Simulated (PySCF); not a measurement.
# Single-point calculation, with input and output: Mo₂Cl (charge +1)

The run: single-point calculation of Mo₂Cl, charge +1. Method and program: RHF/def2-svp (PySCF 2.14.0).

The run did not end well.

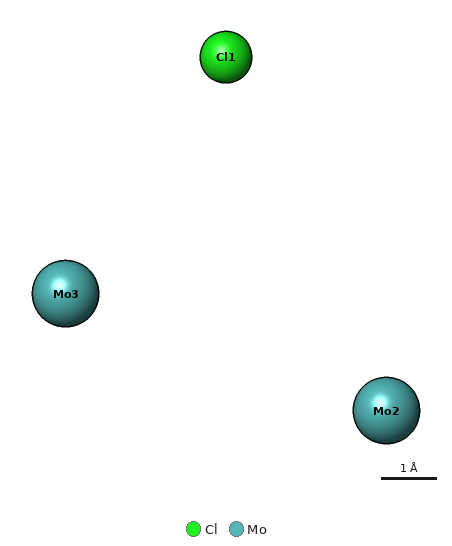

The input geometry (ball-and-stick view, seen at an oblique angle; atoms are numbered from 1 in the order of the input).

The input:
```python
from pyscf import gto, scf

mol = gto.M(
    atom='Cl 0 0 -5.1264; Mo 3.7722 0 0.9138; Mo -3.7722 0 0.9138',
    basis='def2-svp',
    ecp={'Mo': 'def2-svp'},
    charge=1,
    spin=0,
    verbose=4,
)
mf = scf.RHF(mol)
mf.kernel()
mf.dip_moment()
print('orbital energies (hartree):', mf.mo_energy[..., max(0, mol.nelec[1]-3):mol.nelec[0]+3].round(4))
```

Run as:
```bash
OMP_NUM_THREADS=1 python input.py
```

Output:
```
PySCF version 2.14.0

[INPUT] verbose = 4
[INPUT] num. atoms = 3
[INPUT] num. electrons = 44
[INPUT] charge = 1
[INPUT] spin (= nelec alpha-beta = 2S) = 0
[INPUT] symmetry False subgroup None
[INPUT] Mole.unit = angstrom
[INPUT] Symbol           X                Y                Z      unit          X                Y                Z       unit  Magmom
[INPUT]  1 Cl     0.000000000000   0.000000000000  -5.126400000000 AA    0.000000000000   0.000000000000  -9.687492004970 Bohr   0.0
[INPUT]  2 Mo     3.772200000000   0.000000000000   0.913800000000 AA    7.128424887084   0.000000000000   1.726831732628 Bohr   0.0
[INPUT]  3 Mo    -3.772200000000   0.000000000000   0.913800000000 AA   -7.128424887084   0.000000000000   1.726831732628 Bohr   0.0

nuclear repulsion = 49.1186894119439
number of shells = 30
number of NR pGTOs = 150
number of NR cGTOs = 80
basis = def2-svp
ecp = {'Mo': 'def2-svp'}

******** <class 'pyscf.scf.hf.RHF'> ********
method = RHF
initial guess = minao
damping factor = 0
level_shift factor = 0
DIIS = <class 'pyscf.scf.diis.CDIIS'>
diis_start_cycle = 1
diis_space = 8
diis_damp = 0
SCF conv_tol = 1e-09
SCF conv_tol_grad = None
SCF max_cycles = 50
direct_scf = True
direct_scf_tol = 1e-13
Set gradient conv threshold to 3.16228e-05
Initial guess from minao.
init E= -577.833182682493

WARN: HOMO -0.428008797005618 == LUMO -0.427992918293587

cycle= 1 E= -593.276237158286  delta_E= -15.4  |g|= 0.77  |ddm|= 3.63
  HOMO = -0.20541875937949  LUMO = -0.18096495906119  gap/eV = 0.66542
cycle= 2 E= -586.636803352472  delta_E= 6.64  |g|=  1.4  |ddm|=    4
  HOMO = -0.194259836008278  LUMO = -0.142874080985574  gap/eV = 1.39828
cycle= 3 E= -593.219914105954  delta_E= -6.58  |g|= 0.669  |ddm|= 4.05
  HOMO = -0.230112700801733  LUMO = -0.177521563185077  gap/eV = 1.43108
cycle= 4 E= -593.259743559593  delta_E= -0.0398  |g|= 0.578  |ddm|= 0.287
  HOMO = -0.278200035979282  LUMO = -0.216347104415043  gap/eV = 1.68310
cycle= 5 E= -593.344797428142  delta_E= -0.0851  |g|= 0.301  |ddm|= 0.822
  HOMO = -0.30706171413321  LUMO = -0.284100858045163  gap/eV = 0.62480
cycle= 6 E= -593.382519895815  delta_E= -0.0377  |g|= 0.113  |ddm|= 0.666

WARN: HOMO -0.259606341871219 == LUMO -0.259061416824334

cycle= 7 E= -593.00830650854  delta_E= 0.374  |g|= 0.787  |ddm|= 2.17
  HOMO = -0.281331321682925  LUMO = -0.262281087669441  gap/eV = 0.51838
cycle= 8 E= -593.024581849703  delta_E= -0.0163  |g|= 0.755  |ddm|= 0.0871
  HOMO = -0.286488055900728  LUMO = -0.264619191137407  gap/eV = 0.59508
cycle= 9 E= -593.028127435441  delta_E= -0.00355  |g|= 0.748  |ddm|= 0.0188
  HOMO = -0.286506635022186  LUMO = -0.264331244613453  gap/eV = 0.60342
cycle= 10 E= -593.027930309051  delta_E= 0.000197  |g|= 0.748  |ddm|= 0.00527
  HOMO = -0.274406104961243  LUMO = -0.252228929553346  gap/eV = 0.60347
cycle= 11 E= -593.023148381889  delta_E= 0.00478  |g|= 0.763  |ddm|= 0.0857
  HOMO = -0.266280086999123  LUMO = -0.248671569269191  gap/eV = 0.47915
cycle= 12 E= -593.021182567428  delta_E= 0.00197  |g|= 0.774  |ddm|= 0.158
  HOMO = -0.261972323565947  LUMO = -0.246117522881337  gap/eV = 0.43143
cycle= 13 E= -593.017456985934  delta_E= 0.00373  |g|= 0.781  |ddm|= 0.15
  HOMO = -0.291784276158247  LUMO = -0.264989851293974  gap/eV = 0.72911
cycle= 14 E= -593.04533420979  delta_E= -0.0279  |g|= 0.718  |ddm|= 0.204

WARN: HOMO -0.244234145636295 == LUMO -0.243696157886946

cycle= 15 E= -593.232730194958  delta_E= -0.187  |g|= 0.826  |ddm|= 2.73
  HOMO = -0.273738700380153  LUMO = -0.256939836070909  gap/eV = 0.45712
cycle= 16 E= -593.324608965324  delta_E= -0.0919  |g|= 0.623  |ddm|= 0.365
  HOMO = -0.312040027061021  LUMO = -0.263093537950837  gap/eV = 1.33190
cycle= 17 E= -593.405392903591  delta_E= -0.0808  |g|= 0.357  |ddm|= 0.749
  HOMO = -0.30152793501393  LUMO = -0.273096852411981  gap/eV = 0.77365
cycle= 18 E= -593.448667557658  delta_E= -0.0433  |g|= 0.219  |ddm|= 0.562
  HOMO = -0.266259492846396  LUMO = -0.250497143880449  gap/eV = 0.42892
cycle= 19 E= -593.16162769269  delta_E= 0.287  |g|= 0.678  |ddm|= 2.42
  HOMO = -0.252335385315521  LUMO = -0.244714661402018  gap/eV = 0.20737
cycle= 20 E= -593.156365694757  delta_E= 0.00526  |g|= 0.693  |ddm|= 0.0489
  HOMO = -0.250248065395527  LUMO = -0.24332219725991  gap/eV = 0.18846
cycle= 21 E= -593.156410761708  delta_E= -4.51e-05  |g|= 0.698  |ddm|= 0.177
  HOMO = -0.260196522505564  LUMO = -0.247501895761234  gap/eV = 0.34544
cycle= 22 E= -593.163931590674  delta_E= -0.00752  |g|= 0.683  |ddm|= 0.0857
  HOMO = -0.260306105765404  LUMO = -0.245856068815468  gap/eV = 0.39321
cycle= 23 E= -593.16700708603  delta_E= -0.00308  |g|= 0.677  |ddm|= 0.613
  HOMO = -0.260812283474509  LUMO = -0.245760101168631  gap/eV = 0.40959
cycle= 24 E= -593.16531868326  delta_E= 0.00169  |g|= 0.675  |ddm|= 0.579
  HOMO = -0.301347010103009  LUMO = -0.280773958496515  gap/eV = 0.55982
cycle= 25 E= -593.466308060712  delta_E= -0.301  |g|= 0.209  |ddm|= 2.37
  HOMO = -0.298560061890719  LUMO = -0.283942029041002  gap/eV = 0.39778
cycle= 26 E= -593.474790643741  delta_E= -0.00848  |g|= 0.195  |ddm|= 0.241
  HOMO = -0.296803532954084  LUMO = -0.287112592944239  gap/eV = 0.26370
cycle= 27 E= -593.481945187729  delta_E= -0.00715  |g|= 0.184  |ddm|= 0.202
  HOMO = -0.312968354229707  LUMO = -0.281029100380698  gap/eV = 0.86911
cycle= 28 E= -593.258026084934  delta_E= 0.224  |g|= 0.588  |ddm|= 2.54
  HOMO = -0.32010239669933  LUMO = -0.285935160045332  gap/eV = 0.92974
cycle= 29 E= -593.272677583492  delta_E= -0.0147  |g|= 0.57  |ddm|= 0.251
  HOMO = -0.321326683629031  LUMO = -0.283043661584091  gap/eV = 1.04173
cycle= 30 E= -593.268621374811  delta_E= 0.00406  |g|= 0.576  |ddm|= 0.0401
  HOMO = -0.320145463655854  LUMO = -0.283290689683954  gap/eV = 1.00287
cycle= 31 E= -593.273479532166  delta_E= -0.00486  |g|= 0.572  |ddm|= 0.0987
  HOMO = -0.316603301830057  LUMO = -0.283056399582645  gap/eV = 0.91286
cycle= 32 E= -593.272290132201  delta_E= 0.00119  |g|= 0.572  |ddm|= 0.0965
  HOMO = -0.313895905498347  LUMO = -0.283564196630253  gap/eV = 0.82537
cycle= 33 E= -593.274433830006  delta_E= -0.00214  |g|= 0.569  |ddm|= 0.122
  HOMO = -0.296853484486011  LUMO = -0.289023743586134  gap/eV = 0.21306
cycle= 34 E= -593.502039762685  delta_E= -0.228  |g|= 0.175  |ddm|= 2.42
  HOMO = -0.308487060849399  LUMO = -0.290305520841226  gap/eV = 0.49474
cycle= 35 E= -593.551833445164  delta_E= -0.0498  |g|= 0.141  |ddm|= 1.37
  HOMO = -0.323738950746397  LUMO = -0.275328985871418  gap/eV = 1.31730
cycle= 36 E= -593.542485589728  delta_E= 0.00935  |g|= 0.199  |ddm|= 0.246
  HOMO = -0.32611214909727  LUMO = -0.274678843132698  gap/eV = 1.39957
cycle= 37 E= -593.542767185894  delta_E= -0.000282  |g|= 0.201  |ddm|= 0.0814
  HOMO = -0.326860217515643  LUMO = -0.274490510404632  gap/eV = 1.42505
cycle= 38 E= -593.543466553787  delta_E= -0.000699  |g|= 0.198  |ddm|= 0.0379
  HOMO = -0.326660220646844  LUMO = -0.278647787169604  gap/eV = 1.30648
cycle= 39 E= -593.539154611054  delta_E= 0.00431  |g|= 0.219  |ddm|= 0.271
  HOMO = -0.325532648849069  LUMO = -0.278074339339561  gap/eV = 1.29141
cycle= 40 E= -593.539815342683  delta_E= -0.000661  |g|= 0.204  |ddm|= 0.401
  HOMO = -0.325091181783544  LUMO = -0.279108767662422  gap/eV = 1.25125
cycle= 41 E= -593.540198471437  delta_E= -0.000383  |g|= 0.203  |ddm|= 0.133
  HOMO = -0.327833927213497  LUMO = -0.275540287921615  gap/eV = 1.42298
cycle= 42 E= -593.535917655519  delta_E= 0.00428  |g|= 0.22  |ddm|= 0.0443
  HOMO = -0.349869869079189  LUMO = -0.274646535446607  gap/eV = 2.04693
cycle= 43 E= -593.564758744827  delta_E= -0.0288  |g|= 0.0448  |ddm|= 0.503
  HOMO = -0.347874369826826  LUMO = -0.277543079994913  gap/eV = 1.91381
cycle= 44 E= -593.568024251025  delta_E= -0.00327  |g|= 0.0244  |ddm|= 0.178
  HOMO = -0.347287988809781  LUMO = -0.277217985283855  gap/eV = 1.90670
cycle= 45 E= -593.568482681957  delta_E= -0.000458  |g|= 0.0253  |ddm|= 0.0267
  HOMO = -0.34674977276972  LUMO = -0.277394510764594  gap/eV = 1.88725
cycle= 46 E= -593.567229948478  delta_E= 0.00125  |g|= 0.0285  |ddm|= 0.08
  HOMO = -0.345666028691338  LUMO = -0.275218159044655  gap/eV = 1.91698
cycle= 47 E= -593.562973524074  delta_E= 0.00426  |g|= 0.0169  |ddm|= 0.345
  HOMO = -0.3464121044189  LUMO = -0.276586653152449  gap/eV = 1.90005
cycle= 48 E= -593.561777833166  delta_E= 0.0012  |g|= 0.0165  |ddm|= 0.227
  HOMO = -0.346860118316143  LUMO = -0.276896749730959  gap/eV = 1.90380
cycle= 49 E= -593.561977527489  delta_E= -0.0002  |g|= 0.00789  |ddm|= 0.0965
  HOMO = -0.347126483488175  LUMO = -0.276837891659817  gap/eV = 1.91265
cycle= 50 E= -593.562075036079  delta_E= -9.75e-05  |g|= 0.00627  |ddm|= 0.0444
```

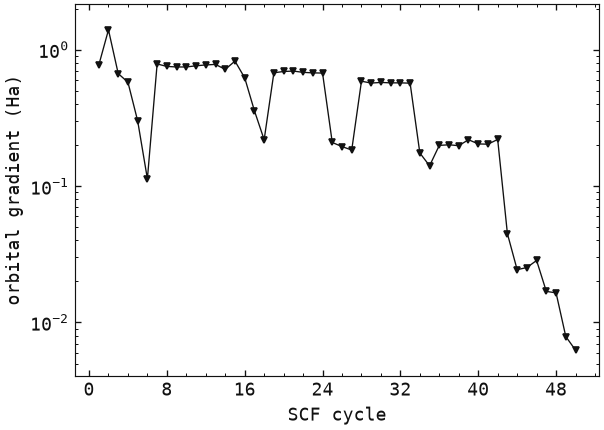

Convergence of the self-consistent field: orbital gradient against the SCF cycle. The residual is still falling at the last step (down to 6 × 10⁻³), so the run was stopped before it got there.

```
SCF not converged.
SCF energy = -593.562075036079

WARN: System has nonzero charge 1; the dipole moment is origin-dependent.
Location of origin: [0. 0. 0.]

Dipole moment(X, Y, Z, Debye):  0.13168, -0.02739, 13.37740
orbital energies (hartree): [-0.4572 -0.3502 -0.3471 -0.2768 -0.1553 -0.1539]
```

What the run reported:

| quantity | value |
| --- | --- |
| outcome | not converged |
| SCF energy | −593.562075 hartree |
| hardware | 1 CPU thread, shared host |
| wall time | 3.4 s |

What went wrong:

The run did not converge. Its last values aren't those of a finished run. The SCF reached its limit of 50 cycles.

Hardware: one thread of Arm Neoverse N1. The machine was shared with other jobs.
